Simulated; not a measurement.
**MoCl2O2 (charge −1): geometry relaxation**

The run: geometry relaxation of MoCl2O2, charge −1, multiplicity 2. Method and program: r2SCAN/def2-SVP, UKS, core potentials def2-SVP.

The geometry comes from this level: PBE0-D4/def2-TZVP. Figures and captions count atoms from 1; the log counts them from 0 in places.

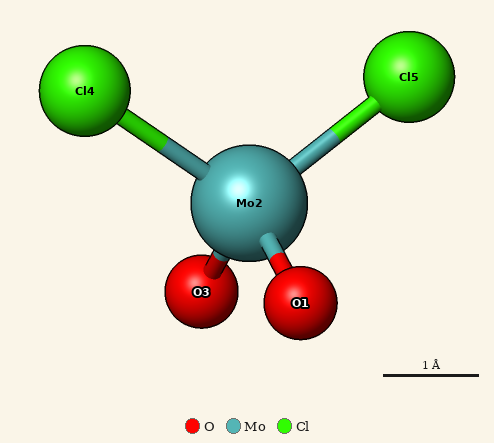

The structure as given in the input (ball-and-stick view, seen at a tilt; atoms are numbered from 1 in the order of the input). Sticks mark near contacts.

The input:
```yaml
crystal:
  periodic: [false, false, false]
  atoms:
    - {symbol: O, position_ang: [0.160790, -0.193810, 1.710330]}
    - {symbol: Mo, position_ang: [0.067390, -0.061640, 0.055230]}
    - {symbol: O, position_ang: [1.227030, -1.074450, -0.573270]}
    - {symbol: Cl, position_ang: [-1.960190, -0.720580, -0.637400]}
    - {symbol: Cl, position_ang: [0.504990, 2.050480, -0.554890]}
basis:
  gaussian:
    orbitals: def2-SVP
total_charge: -1
magnetization:
  spin_polarized: true
  initial_magnetization: 1
hamiltonian:
  xc: {name: r2SCAN}
relax: {}
```

Run as:
```bash
dft run input.yaml --threads 1 --pin off --max-ram 3480MiB --events-out events.jsonl --progress --plain --runs-dir runs
```

Log:
```
The last accepted step is kept in runs//last_step.txt (removed where the run ends without a failure and the disk answers)
Functional definition: r2SCAN
  name "r2SCAN"
  parameter k0 = 0.174
  parameter k1 = 0.065
  parameter a1 = 4.9479
  exchange = r2scan_x(k0 = k0, k1 = k1, a1 = a1)
  correlation = r2scan_c
979 factors; their error is unknown
mean field evaluation 1: about -30981.8561 eV, gradient 4.3e1 eV
mean field evaluation 2: about -30829.8725 eV, gradient 1.9e2 eV
mean field evaluation 4: about -30988.2734 eV, gradient 1.0e1 eV
mean field evaluation 8: about -30988.8070 eV, gradient 1.2e-1 eV
mean field evaluation 16: about -30988.7592 eV, gradient 1.8e-3 eV
mean field -30988.75918622 eV, -1138.8158951583 hartree, gradient 2.0e-5 eV, S^2 0.754118; 2 other end points of the search recorded, 0 dependent functions left out
the calculation of the forces begins
reference -30988.75922123 eV, -1138.8158964447 hartree; 33, 32 occupied and 62, 63 virtual orbitals, 979 factors
relax step   1: F+E_penalty+E_count = -30988.75918622 eV  Δ(F+E_penalty+E_count) = +0.000e0 eV  max|allowed force component| = 3.594e0 eV/Å  Δτ_max = 0.0000 Å  (86 SCF iters, accepted)
these checks for a lower state are left out or cut short: starts, cluster_reference, orbital_swaps, neighbouring_geometries, increment
979 factors; their error is unknown
mean field evaluation 32: about -30988.8241 eV, gradient 1.9e1 eV
mean field -30989.49270442 eV, -1138.8428514549 hartree, gradient 1.6e-5 eV, S^2 0.756676; 0 other end points of the search recorded, 0 dependent functions left out
the calculation of the forces begins
reference -30989.49273926 eV, -1138.8428527351 hartree; 33, 32 occupied and 62, 63 virtual orbitals, 979 factors
relax step   2: F+E_penalty+E_count = -30989.49270442 eV  Δ(F+E_penalty+E_count) = -7.335e-1 eV  max|allowed force component| = 3.015e-1 eV/Å  Δτ_max = 0.1424 Å  (45 SCF iters, accepted)
these checks for a lower state are left out or cut short: starts, cluster_reference, orbital_swaps, neighbouring_geometries, increment
979 factors; their error is unknown
mean field -30989.51106677 eV, -1138.8435262587 hartree, gradient 2.3e-5 eV, S^2 0.756925; 0 other end points of the search recorded, 0 dependent functions left out
the calculation of the forces begins
reference -30989.51110137 eV, -1138.8435275304 hartree; 33, 32 occupied and 62, 63 virtual orbitals, 979 factors
relax step   3: F+E_penalty+E_count = -30989.51106677 eV  Δ(F+E_penalty+E_count) = -1.836e-2 eV  max|allowed force component| = 3.768e-1 eV/Å  Δτ_max = 0.1944 Å  (43 SCF iters, accepted)
these checks for a lower state are left out or cut short: starts, cluster_reference, orbital_swaps, neighbouring_geometries, increment
979 factors; their error is unknown
mean field -30989.52899608 eV, -1138.8441851487 hartree, gradient 2.1e-5 eV, S^2 0.756651; 0 other end points of the search recorded, 0 dependent functions left out
the calculation of the forces begins
reference -30989.52903090 eV, -1138.8441864283 hartree; 33, 32 occupied and 62, 63 virtual orbitals, 979 factors
relax step   4: F+E_penalty+E_count = -30989.52899608 eV  Δ(F+E_penalty+E_count) = -1.793e-2 eV  max|allowed force component| = 6.759e-2 eV/Å  Δτ_max = 0.0796 Å  (39 SCF iters, accepted)
these checks for a lower state are left out or cut short: starts, cluster_reference, orbital_swaps, neighbouring_geometries, increment
979 factors; their error is unknown
mean field -30989.52967840 eV, -1138.8442102236 hartree, gradient 1.8e-5 eV, S^2 0.756639; 0 other end points of the search recorded, 0 dependent functions left out
the calculation of the forces begins
reference -30989.52971323 eV, -1138.8442115035 hartree; 33, 32 occupied and 62, 63 virtual orbitals, 979 factors
relax step   5: F+E_penalty+E_count = -30989.52967840 eV  Δ(F+E_penalty+E_count) = -6.823e-4 eV  max|allowed force component| = 2.051e-2 eV/Å  Δτ_max = 0.0121 Å  (39 SCF iters, accepted)
these checks for a lower state are left out or cut short: starts, cluster_reference, orbital_swaps, neighbouring_geometries, increment
979 factors; their error is unknown
mean field evaluation 64: about -30989.5297 eV, gradient 7.6e-5 eV
mean field -30989.52970312 eV, -1138.8442111320 hartree, gradient 1.4e-5 eV, S^2 0.756653; 0 other end points of the search recorded, 0 dependent functions left out
the calculation of the forces begins
reference -30989.52973795 eV, -1138.8442124118 hartree; 33, 32 occupied and 62, 63 virtual orbitals, 979 factors
relax step   6: F+E_penalty+E_count = -30989.52970312 eV  Δ(F+E_penalty+E_count) = -2.472e-5 eV  max|allowed force component| = 1.642e-3 eV/Å  Δτ_max = 0.0027 Å  (32 SCF iters, accepted)
979 factors; their error is unknown
mean field evaluation 96: about -30989.4162 eV, gradient 4.4e0 eV
```

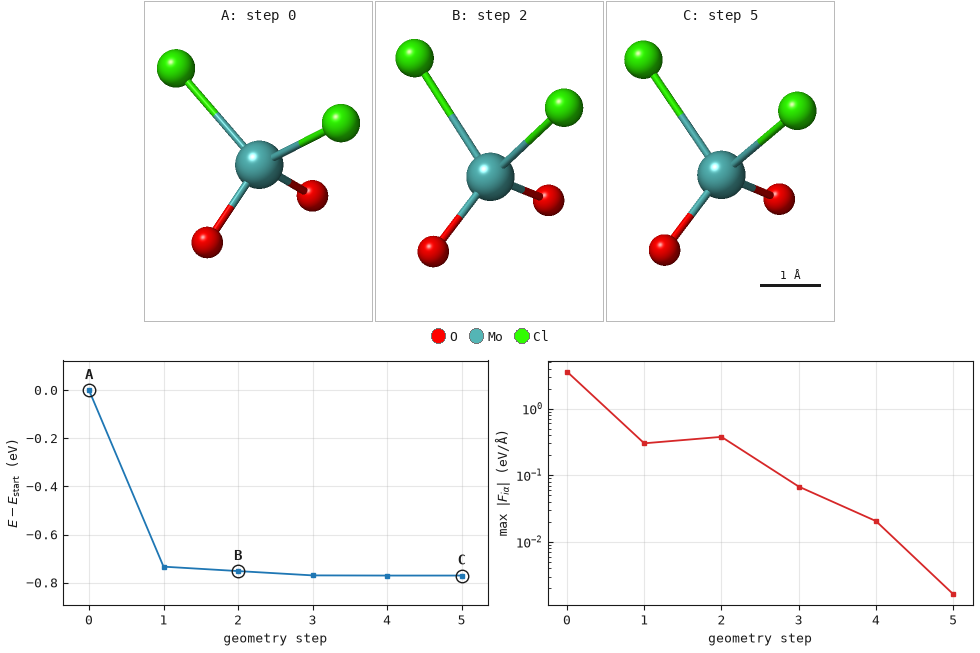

Frames of the relaxation (ball-and-stick view, seen at a tilt) above the curves, on which the letters mark them (the first geometry is step 0 here and step 1 in the log).

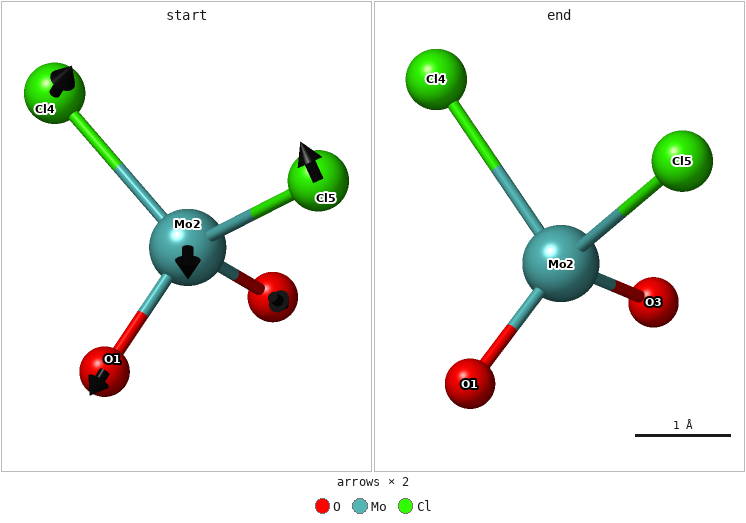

Before (left) and after (right) the relaxation, at one scale (ball-and-stick view, seen at a tilt). The black arrows give the displacements, magnified 2 times. Over 5 geometry steps the energy falls by 0.771 eV. The largest force component goes from 3.6 to 0.0016 eV/Å. The largest moves after the best rigid fit, 0.23 Å, are those of Cl4 and Cl5. By element the largest moves are Cl 0.23 Å, Mo 0.18 Å, O 0.16 Å. Among the contacts that change: Mo2–Cl4 2.242 → 2.380 Å, Mo2–O3 1.663 → 1.715 Å. Among the angles that change: Cl4–Mo2–Cl5 111.7° → 93.3°, O1–Mo2–O3 106.8° → 116.1°. (Atoms are counted from 1 in the order of the input.)

```
mean field -30989.52970312 eV, -1138.8442111320 hartree, gradient 1.4e-5 eV, S^2 0.756653; 2 other end points of the search recorded, 0 dependent functions left out
the calculation of the forces begins
reference -30989.52973795 eV, -1138.8442124118 hartree; 33, 32 occupied and 62, 63 virtual orbitals, 979 factors
Total energy: -30989.52973795 eV, -1138.8442124118 hartree
Atom 0 at     0.175223    -0.211350     1.864625 Å, force    -0.001601     0.001501    -0.000645 eV/Å
Atom 1 at     0.183630    -0.167807     0.150449 Å, force     0.001196    -0.001334     0.001072 eV/Å
Atom 2 at     1.337683    -1.171399    -0.625006 Å, force    -0.001136     0.001117    -0.001642 eV/Å
Atom 3 at    -1.998308    -0.517527    -0.733484 Å, force     0.000826    -0.000607     0.000620 eV/Å
Atom 4 at     0.301783     2.068083    -0.656584 Å, force     0.000716    -0.000677     0.000595 eV/Å
Dipole moment:    -0.024929     0.022812    -0.020436 e Å
```

Trajectory as extended XYZ (Å, eV, eV/Å), 6 frames, from step=1 to step=6:
```
5
Properties=species:S:1:pos:R:3:forces:R:3 step=1 energy=-30988.75919
O     0.1608   -0.1938    1.7103   -0.5559   0.3876   3.5938
Mo    0.0674   -0.0616    0.0552    0.4866  -0.4455   0.3989
O     1.2270   -1.0744   -0.5733    2.1790  -1.8711  -2.2637
Cl   -1.9602   -0.7206   -0.6374   -2.2813  -0.4145  -0.9053
Cl    0.5050    2.0505   -0.5549    0.1716   2.3435  -0.8236
5
Properties=species:S:1:pos:R:3:forces:R:3 step=2 energy=-30989.49270
O     0.1576   -0.1951    1.8449   -0.0674   0.0646  -0.1553
Mo    0.1574   -0.1438    0.1289    0.1068  -0.0978   0.0875
O     1.3165   -1.1522   -0.6371   -0.1351   0.1205  -0.0106
Cl   -2.0454   -0.6368   -0.7095    0.2773   0.2142   0.0469
Cl    0.4140    2.1279   -0.6273   -0.1816  -0.3015   0.0315
5
Properties=species:S:1:pos:R:3:forces:R:3 step=3 energy=-30989.51107
O     0.1879   -0.2232    1.8840    0.0762  -0.0654  -0.0820
Mo    0.2063   -0.1886    0.1690   -0.3768   0.3446  -0.3088
O     1.3565   -1.1883   -0.6186   -0.0214   0.0152   0.1270
Cl   -1.9921   -0.4553   -0.7546    0.1904  -0.1142   0.1330
Cl    0.2414    2.0554   -0.6799    0.1317  -0.1802   0.1310
5
Properties=species:S:1:pos:R:3:forces:R:3 step=4 energy=-30989.52900
O     0.1736   -0.2099    1.8628   -0.0009   0.0003   0.0167
Mo    0.1821   -0.1664    0.1492   -0.0522   0.0476  -0.0427
O     1.3357   -1.1696   -0.6261    0.0109  -0.0094  -0.0086
Cl   -2.0052   -0.5305   -0.7317    0.0641   0.0291   0.0187
Cl    0.3138    2.0763   -0.6542   -0.0219  -0.0676   0.0158
5
Properties=species:S:1:pos:R:3:forces:R:3 step=5 energy=-30989.52968
O     0.1751   -0.2112    1.8638   -0.0033   0.0023   0.0205
Mo    0.1831   -0.1674    0.1500   -0.0111   0.0102  -0.0091
O     1.3370   -1.1708   -0.6248    0.0124  -0.0106  -0.0131
Cl   -1.9993   -0.5200   -0.7330    0.0058   0.0044   0.0010
Cl    0.3041    2.0693   -0.6560   -0.0038  -0.0063   0.0007
5
Properties=species:S:1:pos:R:3:forces:R:3 step=6 energy=-30989.52970
O     0.1752   -0.2114    1.8646   -0.0016   0.0015  -0.0006
Mo    0.1836   -0.1678    0.1504    0.0012  -0.0013   0.0011
O     1.3377   -1.1714   -0.6250   -0.0011   0.0011  -0.0016
Cl   -1.9983   -0.5175   -0.7335    0.0008  -0.0006   0.0006
Cl    0.3018    2.0681   -0.6566    0.0007  -0.0007   0.0006
```

Results in brief:

```csv
quantity,value
outcome,converged
total energy,−1138.844212 hartree
basis functions,95
largest force,0.002 eV/Å
⟨S²⟩,0.757
SCF solution under orbital rotations,stable
hardware,"1 thread of AMD EPYC (Zen 5), 64 GiB of memory available, shared host"
wall time,42 s
peak memory,0.3 GiB
```
